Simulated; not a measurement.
**BrH3O3Sn (SMILES [OH][Sn]([OH])([OH])[Br]): density, localisation and related maps**

Input file:

```
crystal:
  periodic: [false, false, false]
  atoms:
    - {symbol: Br, position_ang: [-2.013464, 1.639376, -0.554635]}
    - {symbol: O, position_ang: [0.276399, -1.220203, -0.510100]}
    - {symbol: O, position_ang: [-1.070971, -0.479300, 2.275291]}
    - {symbol: O, position_ang: [1.245682, 1.355980, 1.085341]}
    - {symbol: Sn, position_ang: [-0.315497, 0.263153, 0.626109]}
    - {symbol: H, position_ang: [0.631774, -0.910306, -1.352756]}
    - {symbol: H, position_ang: [-1.889278, -0.964476, 2.110651]}
    - {symbol: H, position_ang: [0.998485, 2.150188, 1.575543]}
basis:
  gaussian: {orbitals: def2-TZVPD}
hamiltonian: {xc: pbe0}
output: {forces: true, orbitals: {seedname: orbitals}}
```

Run with:

```sh
dft run input.yaml --threads 2 --pin off --max-ram 5220MiB --events-out events.jsonl --progress --plain --runs-dir runs
```

Geometry: PBE0-D4/def2-SVP; core potentials replace the inner electrons of Sn.

These are results of isolated molecule in a Gaussian basis; Kohn-Sham density functional theory, functional PBE0, not measurements.

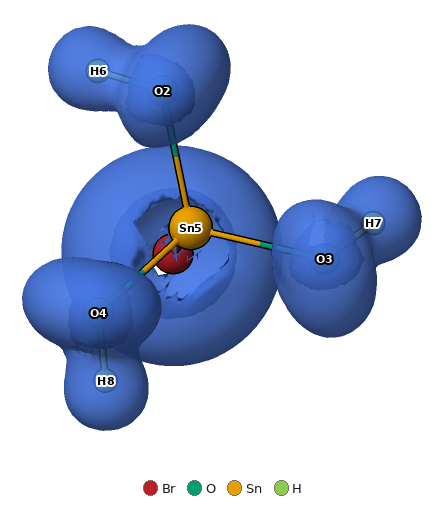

Figure 1. Isosurface of the ELF at 0.75 (blue), seen across its widest extent. Core shells and regions of very low density are left out.

Where are the electrons localised?

Answer. At this value the surface marks out one region wrapped around Br (its valence shell) and three joined regions spread over several atoms (H, O), in which their bonds and any lone pairs are merged.


Sn–O (1.96 Å): the ELF peaks at about 0.80 in the valence shell of O, 0.6 Å from its nucleus, and drops to about 0.15 between the two atoms. Sn–Br (2.48 Å): the ELF peaks at about 0.75 in the valence shell of Br, 1.0 Å from its nucleus, and drops to about 0.20 between the two atoms.

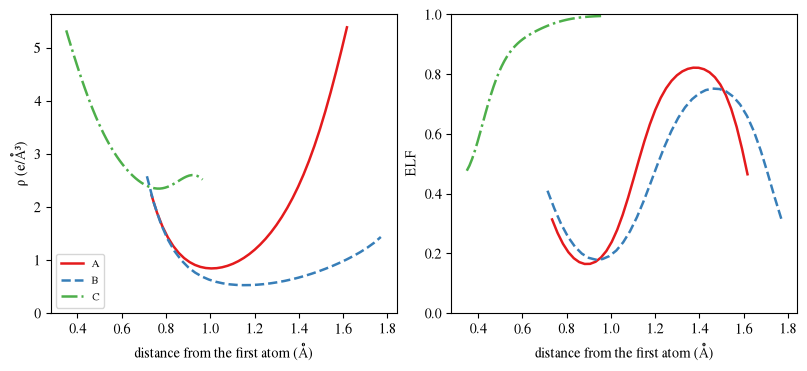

Figure 2. Electron density and electron localisation function along straight lines between neighbouring atoms. The curves leave out the atomic cores.

Which curve belongs to which contact (O–H, Sn–Br and Sn–O)? The first atom named is at distance zero.

Answer. Curve A: Sn–O (1.96 Å): ρ at the midpoint is about 0.85 e/Å³; the ELF peaks at about 0.80 in the valence shell of O, 0.6 Å from its nucleus, and drops to about 0.15 between the two atoms. Curve B: Sn–Br (2.48 Å): ρ at the midpoint is about 0.55 e/Å³; the ELF peaks at about 0.75 in the valence shell of Br, 1.0 Å from its nucleus, and drops to about 0.20 between the two atoms. Curve C: O–H (0.97 Å): the density is about 3.7 e/Å³ at the midpoint; the ELF climbs to about 1 towards the hydrogen, as it does in any bond to H: an ordinary covalent bond to hydrogen.

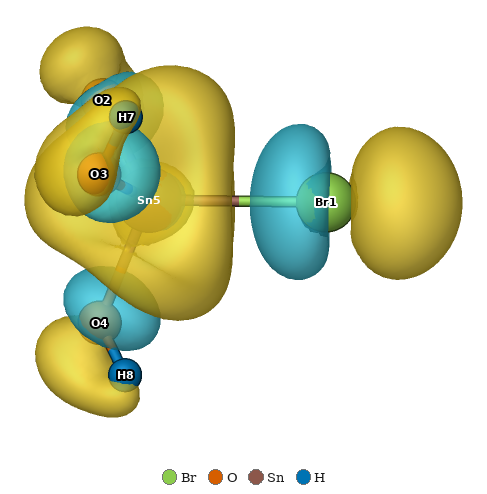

Figure 3. The LUMO at ±0.08 Å⁻³ᐟ² (yellow and cyan are the two phases), seen at an oblique angle.

Where does this orbital lie, and at what energy?

Answer. By Hirshfeld shares it lies mainly on Sn5 (about 40 %), Br1 (about 25 %), O3 (about 10 %), O2 (about 10 %) and O4 (about 10 %). Its energy is −2.48 eV.

Time and hardware: the run behind this (8 atoms in its input) needed 9.3 s of wall time on 2 threads of Intel Xeon Gold 6455B (Sapphire Rapids). The host was shared with other jobs. The program was a development build.
